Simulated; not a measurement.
# Simulated STM of Fe monolayer on Rh(100), started antiferromagnetic, part 3 of 3

What would an STM show on Fe monolayer on Rh(100), started antiferromagnetic at several biases?

Plane-wave DFT, PBE, built-in PAW (the session's first sound run).

So far, work function, upper face (eV): step 2 (relaxing the slab) 4.40.

## Step 3: Band densities for the images (continued)

Level of this step: plane-wave DFT, PBE, built-in PAW; Tersoff-Hamann images.

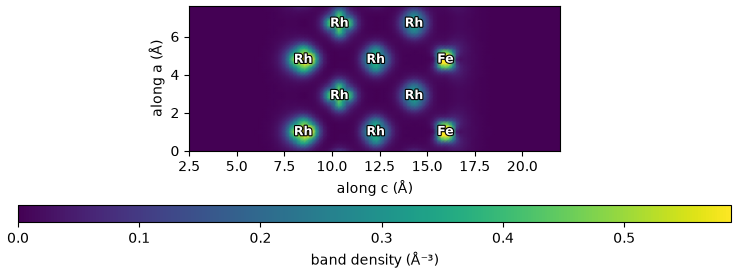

Band density in the ca plane at fractional y = 0.000, with atoms of Rh and Fe within 0.2 Å of it. The map starts off the cell's origin, so that atoms lie inside it. The far vacuum is left out of the map.

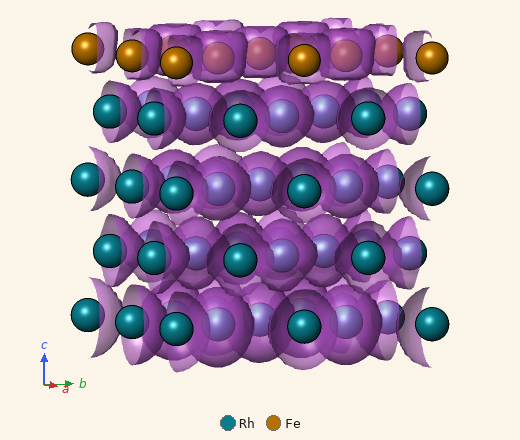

Surface of band density = 0.057 Å⁻³, which holds about 70 % of the integral of its size. 2×2×1 cells are drawn.

By hand: a state at energy E under a flat barrier decays with κ = 0.512 √(barrier in eV) Å⁻¹. For the window at +0.1 V the mean barrier is 4.43 − (+0.05) = 4.38 eV, so κ = 1.07 Å⁻¹ for states at the zone centre; the fit gives 1.07 Å⁻¹. The two agree.

Over the biases and setpoints the corrugation runs from 0.025 to 0.048 Å.

## Step 4: The same run with other settings

A run with a changed input: it repeats the earlier run that gave the images with kpoints.mp_grid.grid from [16, 16, 1] to [4, 4, 1]; its output block differs too.

Contents of input.yaml:

```yaml
crystal:
  lattice:
    - [3.8, 0.0, 0.0]
    - [0.0, 3.8, 0.0]
    - [0.0, 0.0, 24.5197183099]
  atoms:
    - { symbol: Rh, position: [0.0, 0.0, 0.3466597737] }
    - { symbol: Rh, position: [0.5, 0.5, 0.3466597737] }
    - { symbol: Rh, position: [0.0, 0.5, 0.424148429] }
    - { symbol: Rh, position: [0.5, 0.0, 0.424148429] }
    - { symbol: Rh, position: [0.0, 0.0, 0.5020384942] }
    - { symbol: Rh, position: [0.5, 0.5, 0.5020384945] }
    - { symbol: Rh, position: [0.0, 0.5, 0.5841264278] }
    - { symbol: Rh, position: [0.5, 0.0, 0.5841264278] }
    - { symbol: Fe, position: [0.0, 0.0, 0.6520018959], spin: 3.0 }
    - { symbol: Fe, position: [0.5, 0.5, 0.6520018973], spin: -3.0 }
magnetization:
  spin_polarized: true
kpoints:
  mp_grid: { grid: [4, 4, 1] }
hamiltonian:
  xc: pbe
scf:
  occupations: { method: fermi_dirac, width: 0.05 }
  convergence: { dr2_threshold: 1.0e-09 }
  n_extra_bands: 22
efield:
  axis: 3
  dipole_correction: true
  ramp_position: 0.97
  ramp_width: 0.06
output:
  band_densities: [{ e_range: [-0.5, 0] }, { e_range: [0, 0.5] }]
  write_potential: true
  write_density: true
  volumetric_format: npy
```

Launch:

```bash
dft run input.yaml --threads 4 --pin off --max-ram 6144MiB --backend cpu --events-out ev --progress --plain --runs-dir out
```

Numbers of over 12 decimals in the logs are rounded to 6 here.

The log of the run:

```text
[...]
Crystal: 10 atoms, lattice volume = 354.065 Å³
Basis set: ecut = 420 eV, 6913 PW (Γ)
Bands: 106, of which v1, the nominal top of the filled ones, is band 84 counted from 1 (83 counted from 0)
Symmetry: 8 space group operations
k-points: 6 of 16
[...]
Starting moments: Σ|m| = 6 μB on 2 of 10 sites
[...]
SCF iter   1: F=—  HF=-60183.012571 eV  |F-HF|=—  |Δ(HF+E_count)|=         —  Δρ=3.35e-2 (↑3.35e-2 ↓3.35e-2)  dr2=2.90e1  dr2_m=1.88e-1  M=0.009 μB ∫|m|=6.403 μB  β_m=0.30  ethr=3.10e-3  p=-0.000 e·Å  D=-1.24e-6 V/Å  ΔV_dip=0.00 eV  dr2_dipole=5.21e0  V_vac-E_F(+/−)=5.85/5.85 eV  ⟨swp⟩=7.3  Hψ=5429  notcnv=0  defer=27
[...]
SCF iter  18: F=-60179.851571 eV  HF=-60179.851571 eV  |F-HF|=5.38e-10  |Δ(HF+E_count)|=  2.18e-11  Δρ=2.97e-7 (↑2.97e-7 ↓1.61e-7)  dr2=7.91e-10  dr2_m=3.93e-11  M=0.000 μB ∫|m|=6.817 μB  ethr=1.00e-12  p=0.057 e·Å  D=2.90e-2 V/Å  ΔV_dip=-0.71 eV  dr2_dipole=3.76e-11  V_vac-E_F(+/−)=4.46/5.17 eV  ⟨swp⟩=12.2  Hψ=4518  notcnv=0
SCF 1 converged in 18 iterations: F = -60179.851571 eV  dr2 = 7.91e-10
[...]
SCF converged after 18 iterations
Magnetization: 0.0000 μB (84.0000 up, 84.0000 down)
Absolute magnetization: 6.8164 μB (∫|ρ↑−ρ↓|, with the PAW one-centre terms)
[...]
Per-site moments (μB) at R_I (Å): [(0.068932, 1.108390), (-0.068938, 1.108390), (2.7588811131966335e-7, 1.108390), (2.7588811095837124e-7, 1.108390), (-0.110556, 1.108390), (0.110563, 1.108390), (1.6625843905062238e-6, 1.041908), (1.6625843902203936e-6, 1.041908), (2.885297, 1.041908), (-2.885299, 1.041908)]
Free energy (F): -60179.851571 eV
[...]
Internal energy: -60179.757371 eV  (E = F + TS)
E sigma→0 (E₀):  -60179.804471 eV
Entropy (-TS):   -0.094201 eV (-9.420 meV/atom)
Fermi energy:    5.251859 eV
Dipole field:    D = 0.029021 V/Å  (p = 0.056785 e·Å, saw-weighted, corrected)
Work function:   Φ+ = 4.4553 eV   Φ− = 5.1669 eV
[...]
--- Band table (eV; the first three rows and the last of 12) ---
  k-point 0 ↑: bands = [... 80 lower, 5.4306, 5.4379, 5.6880, 5.6880, 5.7935, 5.9648, 5.9981, 6.0649, ... 18 higher]
  k-point 1 ↑: bands = [... 80 lower, 4.7991, 5.0389, 5.1710, 5.2788, 5.3239, 5.4177, 5.4258, 5.5566, ... 18 higher]
  k-point 2 ↑: bands = [... 80 lower, 4.1590, 4.2838, 4.3839, 4.4957, 4.5636, 4.8273, 5.1453, 5.4127, ... 18 higher]
  k-point 5 ↓: bands = [... 80 lower, 4.8456, 5.3471, 5.4933, 5.4960, 5.4960, 5.5144, 5.7590, 5.7885, ... 18 higher]
--- Band densities, each state counted as filled ---
  window                                       electrons  max residual (eV)  cut levels
  e_range: [-0.5, 0]                 3.312500 + 3.312500             2.6e-6           0
  e_range: [0, 0.5]                  4.187500 + 4.187500             5.4e-6           0
```

The job ended after 29 s (4 threads of Arm Neoverse V1, shared host; peak memory 1.2 GiB; 1.9 min of CPU time).

| quantity | this run | earlier run | difference |
| --- | --- | --- | --- |
| work function, upper face (eV) | 4.455 | 4.430 | 0.025 |
| work function, lower face (eV) | 5.167 | 5.036 | 0.13 |
| dipole along the normal (e·Å) | 0.05678 | 0.04833 | 0.0084 |
| decay constant at -0.5 V (Å⁻¹) | 1.212 | 1.178 | 0.033 |
| corrugation at -0.5 V, setpoint from 3.5 Å (Å) | 0.04723 | 0.04203 | 0.0052 |
| corrugation at -0.5 V, setpoint from 3.5 Å, polarised tip (Å) | 0.1859 | 0.1776 | 0.0084 |
| decay constant at +0.5 V (Å⁻¹) | 1.098 | 1.039 | 0.059 |
| corrugation at +0.5 V, setpoint from 3.5 Å (Å) | 0.02431 | 0.02792 | -0.0036 |

What moves beyond 0.01 in its unit (for the dipole 0.5 % and 5e-5 e·Å, for corrugations under 0.1 Å a tenth of their size): dipole along the normal (+0.00845 e·Å), work function, lower face (+0.131 eV), decay constant at +0.5 V (+0.0586 Å⁻¹), decay constant at -0.5 V (+0.0335 Å⁻¹) and work function, upper face (+0.0249 eV), among others.

The change shows in the results, which are not taken further.

## Step 5: The same run with other settings

Another changed input: it repeats the earlier run that gave the images with scf.algorithm to direct_min; its output block differs too.

Edit input.yaml of step 4 so:

```diff
@@ -19,3 +19,3 @@
 kpoints:
-  mp_grid: { grid: [4, 4, 1] }
+  mp_grid: { grid: [16, 16, 1] }
 hamiltonian:
@@ -26,2 +26,3 @@
   n_extra_bands: 22
+  algorithm: direct_min
 efield:
```

The log of the run:

```text
scf.n_extra_bands = 22 over 84 filled bands (N_el = 168.0): the run solves 106 bands
Engine: dft, aarch64-unknown-linux-gnu
Pseudopotentials: kind: paw
Pseudopotential: Rh, paw, valence charge 17, recommended cutoff 420 eV (normal), Rh.paw
Pseudopotential: Fe, paw, valence charge 16, recommended cutoff 420 eV (normal), Fe.paw
Functional definition: PBE
  parameter kappa = 0.804
  parameter beta = 0.066725
  exchange = pbe_x(kappa = kappa, mu = beta*pi^2/3)
  correlation = pbe_c(beta = beta)
Error: memory limit exceeded: the `scf loop` phase needs 7.33 GiB against the run's memory maximum of 6.00 GiB; largest carriers: free-energy minimisation 5.40 GiB, wavefunctions 0.98 GiB, unmodelled-tail allowance 0.36 GiB, open shells' way back 0.14 GiB, open shells' solve in a pass 0.09 GiB; wavefunction blocks cannot be spilled: direct minimisation (scf.algorithm: direct_min) keeps further sets of wavefunction blocks in memory
with nothing else changed it takes a maximum of at least 7.34 GiB, with nothing to spare, and 8.07 GiB leaves up to a tenth: --max-ram 8.07GiB where that set the maximum, else more of the term that did, and with no share typed, where 8.07 GiB is over 0.88 of the host's memory or its container's limit, a share of 0.88 or more that holds the maximum too (--max-ram-frac F), where one does; The budget is ten elevenths of [...]
```

Run time: 0.32 s. Hardware: 4 threads; peak memory 0.2 GiB.

The input was rejected at the start.

The program's message: “Error: memory limit exceeded: the `scf loop` phase needs 7.33 GiB against the run's memory maximum of 6.00 GiB; largest carriers: free-energy minimisation 5.40 GiB, wavefunctions 0.98 GiB, unmodelled- …”

## Step 6: Outcome

| Property | Result |
| --- | --- |
| work function | 4.43 eV |
| filled states, sample bias -0.1 V, setpoint the mean density at 3.5 Å | corrugation 0.039 Å, highest over Fe |
| filled states, sample bias -0.5 V, setpoint the mean density at 3.5 Å | corrugation 0.042 Å, highest over Fe |
| filled states, sample bias -1 V, setpoint the mean density at 3.5 Å | corrugation 0.031 Å, highest over Fe |
| empty states, sample bias +0.1 V, setpoint the mean density at 3.5 Å | corrugation 0.025 Å, highest over Fe |
| empty states, sample bias +0.5 V, setpoint the mean density at 3.5 Å | corrugation 0.028 Å, highest over Fe |
| empty states, sample bias +1 V, setpoint the mean density at 3.5 Å | corrugation 0.048 Å, highest over Fe |

In words: The bright spots lie over Fe in the filled states and over Fe in the empty states, with corrugations from 0.025 to 0.048 Å. Between 3 and 5 Å the density falls as exp(−2κz) with κ from 1.00 to 1.18 Å⁻¹, so the current drops by a factor of 7.5 to 11 per ångström. A spin-polarised tip changes the corrugation; over all biases run the largest change is from 0.042 to 0.18 Å. Atoms of opposite moment, alike to a plain tip, then look different. Windows of 0.1 eV or less hold few states of the mesh, so their images are sensitive to sampling. The Tersoff-Hamann model takes an s-wave tip and leaves out forces between tip and sample. The in-plane cell was held at the value typed in, not relaxed. The magnetic order is the one reached from the typed start; other orders were not compared. Spin-orbit coupling is left out, which matters for the bands of elements this heavy.

[Logs are printed without paths, hosts, clocks, repeated set-up lines and the standing remarks that a program may print on its own settings, such as how far it seeks lower states.]

[Hosts, paths, dates, database ids (printed as entryN), source tags and the programs' standing remarks are cut or masked in the printed files.]
